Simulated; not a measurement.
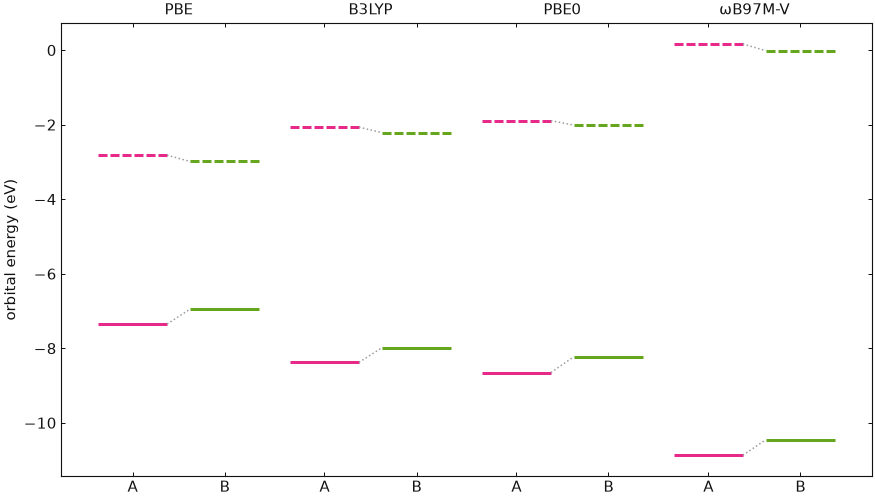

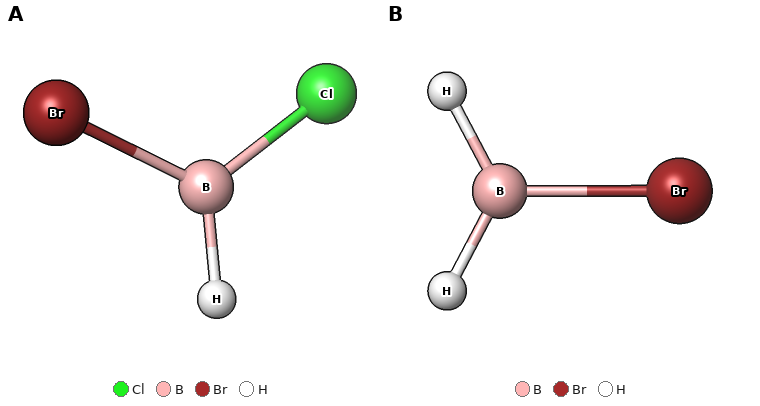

One change: A, BHBrCl (SMILES ClBBr), becomes B, BH₂Br (SMILES BBr). Cl on B is replaced by H. HOMO (solid) and LUMO (dashed) computed in def2-TZVPP at PBE0-D4/def2-TZVP geometries, both minima by their frequencies, gas phase. Empty levels above zero depend strongly on the basis.

**What does the change do to HOMO and LUMO?**

PBE: the HOMO rises by 0.40 eV, the LUMO falls by 0.17 eV, and the separation goes from 4.53 to 3.96 eV. B3LYP: the HOMO rises by 0.40 eV, the LUMO falls by 0.15 eV, and the separation goes from 6.31 to 5.77 eV. PBE0: the HOMO rises by 0.43 eV, the LUMO falls by 0.12 eV, and the separation goes from 6.76 to 6.21 eV. ωB97M-V: the HOMO rises by 0.42 eV, the LUMO falls by 0.18 eV, and the separation goes from 11.04 to 10.44 eV.

**Do the functionals agree on the effect?**

They agree on the direction for both levels; the HOMO shift lies between 0.40 and 0.43 eV and the LUMO shift between −0.18 and −0.12 eV, while the separations themselves differ by up to 6.5 eV between functionals.
